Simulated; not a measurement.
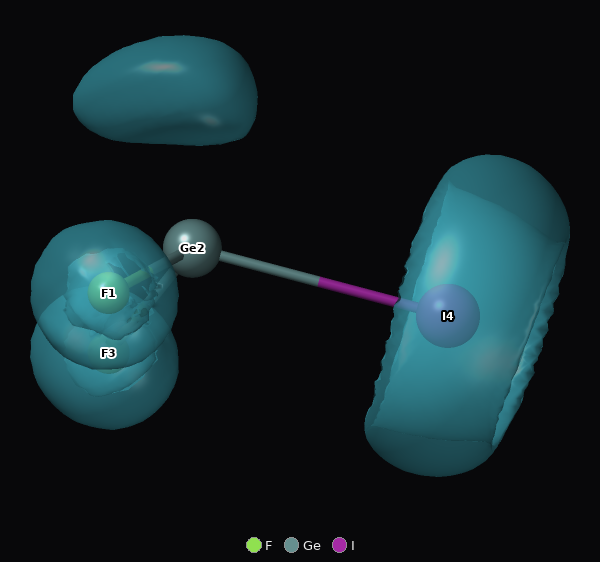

F2GeI (SMILES [F][Ge]([F])[I]) (doublet). Isosurface of the electron localisation function at 0.8 (cyan), seen from one side. Core shells and regions of very low density are left out.

Geometry: PBE0-D4/def2-TZVP; core potentials replace the inner electrons of I.

Theory: UKS PBE0-D4/def2-TZVPP.

| atom | x (Å) | y (Å) | z (Å) |
| --- | --- | --- | --- |
| F | 1.1455 | 0.7671 | 0.9904 |
| Ge | -0.2041 | -0.1930 | 0.4897 |
| F | 0.5538 | -1.6203 | -0.1288 |
| I | -1.4398 | 0.9859 | -1.3717 |

Q: Where are the electrons localised?

A: The ELF exceeds this value in one ring or bowl of non-bonding electrons around I, one lobe on Ge, pointing away from the bonds (non-bonding electrons) and two regions wrapped around F (the valence shell of each).

Values along some short contacts:
Ge–F (1.73 Å): the ELF peaks at about 0.80 in the valence shell of F, 0.5 Å from its nucleus, and is about 0.25 at the midpoint. Ge–I (2.53 Å): the ELF peaks at about 0.70 in the valence shell of I, 1.3 Å from its nucleus, and is about 0.70 at the midpoint.

Timing: the PBE0-D4/def2-TZVPP single point behind this (4 atoms in its input) took 3.1 s of wall time on 4 threads of Arm Neoverse V1. Command: `dft run in.yaml --threads 4 --pin off --events-out ev --progress --plain --max-ram 10444MiB`. The host was shared with other jobs. The program was a development build.
